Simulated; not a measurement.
# AlGeH5Te: molecular dynamics, part 2 of 2

Purpose: to follow the molecule's vibrations and see whether its bonds hold. The start is relaxed first. Runs: 40 steps of 2.5 fs at constant energy, with velocities drawn for 500 K; 150 steps of 0.5 fs under a Nosé-Hoover thermostat at 300 K. SMILES of the start: [GeH3][AlH][TeH].

RKS r2SCANh-D4/def2-SVP. Earlier steps stand in the parts before.

### Step 8. What the atoms did

The trajectory, every 8 steps (energies from step 0):

```tsv
time (fs)	T (K)	potential energy change (meV/atom)	conserved energy change (meV/atom)
0.0	300	0.0	0.00
4.0	292	0.7	-0.03
8.0	238	6.0	0.00
12.0	216	8.2	0.01
16.0	230	6.8	0.01
20.0	297	0.3	-0.02
24.0	354	-5.2	-0.01
28.0	369	-6.7	0.00
32.0	345	-4.3	0.00
36.0	295	0.5	-0.01
40.0	282	1.8	-0.03
44.0	250	4.9	0.01
48.0	245	5.4	0.01
52.0	280	1.9	-0.01
56.0	332	-3.1	-0.02
60.0	413	-10.9	-0.01
64.0	441	-13.6	0.01
68.0	418	-11.4	-0.01
72.0	366	-6.4	-0.02
75.0	341	-3.9	0.01
```

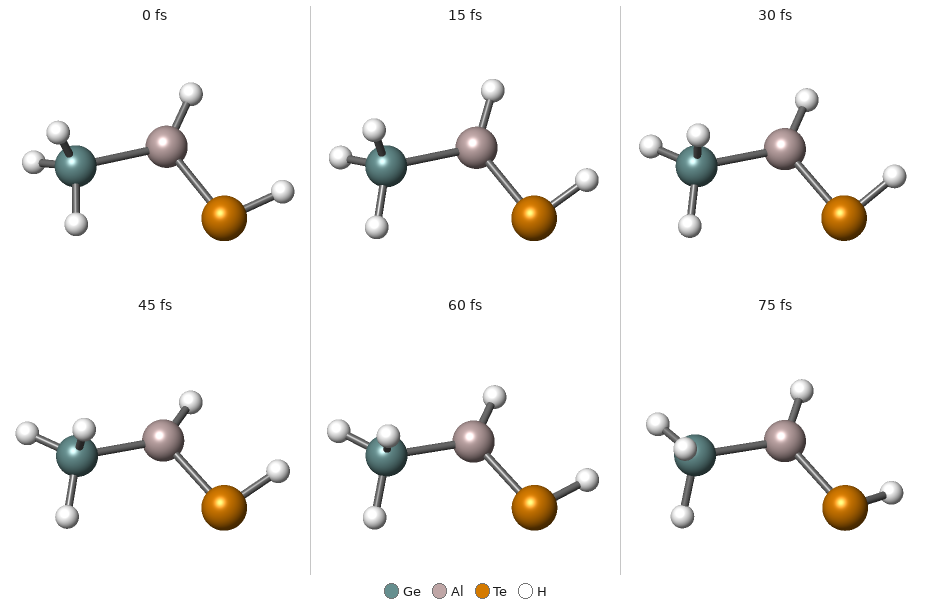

The system at six times, viewed from a chosen angle. Sticks join atoms within a bonding distance in each frame.

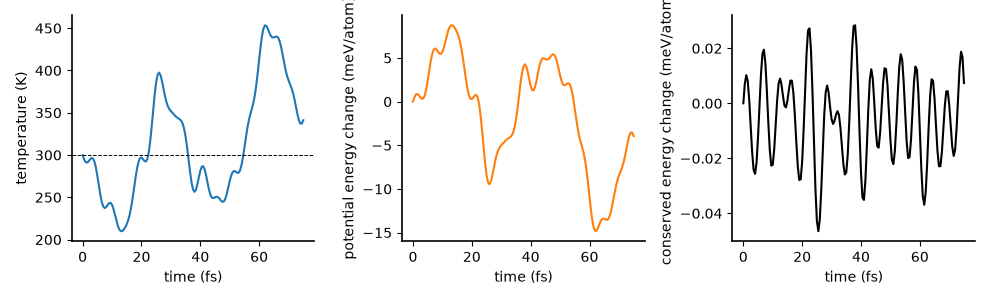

Traces against time; each panel has its own scale. The dashed line is the set temperature.

### Step 9. Frames from the trajectory

Positions (Å) and forces (eV/Å):

```xyz
8
time_fs=9.5 T=244 dE=0.0436
Ge   -0.996    1.107   -0.119    0.528    0.474    0.435
Al    1.110   -0.309   -0.093   -0.682    0.284    0.862
Te    0.201   -2.658    0.381    0.863   -0.043    0.247
H    -2.238    0.319   -0.481   -0.333   -0.369    0.116
H    -0.976    2.172   -1.203    0.094    0.372   -0.252
H    -1.270    1.924    1.231    0.227   -0.629   -0.692
H     2.554    0.269    0.313   -0.169   -0.275   -0.298
H     1.624   -3.223    1.142   -0.529    0.186   -0.418
8
time_fs=19.0 T=292 dE=0.0060
Ge   -0.988    1.100   -0.119    0.513    0.865   -1.475
Al    1.081   -0.313   -0.086   -1.070    0.200    0.343
Te    0.202   -2.655    0.381   -0.200    0.225   -0.259
H    -2.242    0.345   -0.572   -0.098   -0.140    0.238
H    -0.969    2.353   -1.143    0.092   -0.766    0.703
H    -1.145    1.728    1.258   -0.182    0.005    0.297
H     2.500    0.277    0.184    0.401   -0.100   -0.055
H     1.554   -3.044    1.207    0.544   -0.290    0.208
8
time_fs=28.0 T=369 dE=-0.0536
Ge   -0.976    1.099   -0.129   -0.487   -1.338    0.721
Al    1.028   -0.309   -0.067    0.198    0.170    0.046
Te    0.205   -2.652    0.380    0.484   -0.201    0.368
H    -2.286    0.276   -0.476    0.651    0.434    0.073
H    -0.898    2.343   -0.900   -0.089    1.151   -0.760
H    -1.133    1.497    1.363   -0.048    0.019   -0.134
H     2.581    0.148   -0.019   -0.418   -0.186    0.007
H     1.615   -3.007    1.243   -0.291   -0.048   -0.322
8
time_fs=37.5 T=260 dE=0.0319
Ge   -0.963    1.095   -0.137    0.633    1.726    0.971
Al    0.974   -0.301   -0.047    0.152   -0.340   -0.272
Te    0.209   -2.649    0.381   -0.017   -0.361    0.302
H    -2.184    0.328   -0.431   -1.036   -0.536   -0.595
H    -0.914    2.545   -0.797   -0.162   -0.898    0.360
H    -1.163    1.278    1.439    0.143    0.186   -0.671
H     2.506   -0.081   -0.217    0.345    0.234    0.098
H     1.645   -3.057    1.135   -0.059   -0.012   -0.194
8
time_fs=47.0 T=246 dE=0.0420
Ge   -0.952    1.098   -0.138   -1.491    0.164   -0.955
Al    0.931   -0.303   -0.036    1.310   -0.442   -0.594
Te    0.213   -2.649    0.383   -0.662   -0.359    0.136
H    -2.257    0.328   -0.667    0.841    0.416    0.304
H    -1.044    2.538   -0.651    0.186   -0.042   -0.181
H    -1.159    1.238    1.333   -0.342    0.132    1.052
H     2.507   -0.155   -0.314   -0.278    0.226    0.221
H     1.688   -3.134    0.909    0.437   -0.093    0.017
8
time_fs=56.0 T=332 dE=-0.0247
Ge   -0.953    1.106   -0.139   -0.691    0.706    1.384
Al    0.922   -0.317   -0.041    0.737   -0.131   -0.308
Te    0.215   -2.652    0.387    0.467   -0.807    0.275
H    -2.097    0.419   -0.842   -0.488   -0.355   -0.058
H    -1.027    2.530   -0.643    0.301    0.358   -0.193
H    -1.309    1.258    1.436    0.012   -0.165   -1.019
H     2.444   -0.045   -0.265    0.317    0.130    0.059
H     1.818   -3.204    0.607   -0.655    0.263   -0.140
8
time_fs=65.5 T=440 dE=-0.1080
Ge   -0.964    1.122   -0.133   -0.148    1.049   -1.112
Al    0.941   -0.334   -0.057    0.733    0.479   -0.012
Te    0.217   -2.659    0.393   -0.493   -0.351    0.053
H    -2.062    0.407   -0.948    0.008    0.115   -0.098
H    -0.777    2.604   -0.737   -0.140   -1.016    0.442
H    -1.570    1.222    1.232   -0.272    0.221    0.747
H     2.473    0.137   -0.148   -0.205   -0.236   -0.037
H     1.754   -3.187    0.232    0.518   -0.262    0.017
8
time_fs=75.0 T=341 dE=-0.0315
Ge   -0.980    1.144   -0.131   -1.098   -1.565    0.046
Al    0.978   -0.340   -0.072   -0.344    0.374    0.441
Te    0.219   -2.670    0.398    0.561   -0.511   -0.303
H    -2.032    0.463   -1.123    0.566    0.439    0.394
H    -0.580    2.440   -0.698    0.100    1.297   -0.411
H    -1.833    1.299    1.167    0.413    0.084   -0.241
H     2.464    0.180   -0.066    0.186   -0.136   -0.191
H     1.735   -3.248   -0.085   -0.384    0.018    0.266
```

Reading of run 2. Against a set 300 K the second half averages 335 K, going from 260 to 341 K over that half. The conserved energy strays from its start by at most 0.05 meV/atom, 0.2 % of the mean kinetic energy, which is good for a step of 0.5 fs. No bond forms or breaks.

### Step 10. What came out

What follows sums up all 2 parts.

| quantity | value |
| --- | --- |
| relaxation of the start | 14 moves, 0.531 eV lower |
| run 1: length | 40 steps of 2.5 fs |
| run 1: temperature, first and last step | 500 and 177 K |
| run 1: temperature, second half | mean 242 K, from 155 to 342 K |
| run 1: potential energy, second half | +27 meV/atom from this run's first step |
| run 1: largest change of the total energy | 3.71 meV/atom |
| run 1: bonds formed or broken | 0 |
| run 2: length | 150 steps of 0.5 fs |
| run 2: temperature, first and last step | 300 and 341 K |
| run 2: temperature, second half | mean 335 K, from 245 to 453 K |
| run 2: potential energy, second half | -3 meV/atom from this run's first step |
| run 2: largest change of the conserved energy | 0.05 meV/atom |
| run 2: bonds formed or broken | 0 |

**Reading.** Mean temperatures of the second halves: 242 K, 335 K. No bond formed or broke in any run. Averages from a run of 75 fs with 8 atoms are rough. The nuclei move classically, without zero-point motion, which matters most for hydrogen.

Wall times with 8 atoms in the input: r2SCANh-D4/def2-SVP relaxation, 2.3 min; r2SCANh-D4/def2-SVP dynamics (2 runs), 5.8 to 21 min each. They ran on 2 threads of Arm Neoverse N1. Launch command: `dft run input.yaml --threads 2 --pin off --max-ram 3072MiB --backend cpu --events-out ev --progress --plain --runs-dir out`. Each time covers all that its run computed. The hosts were shared, and the program was a development build.
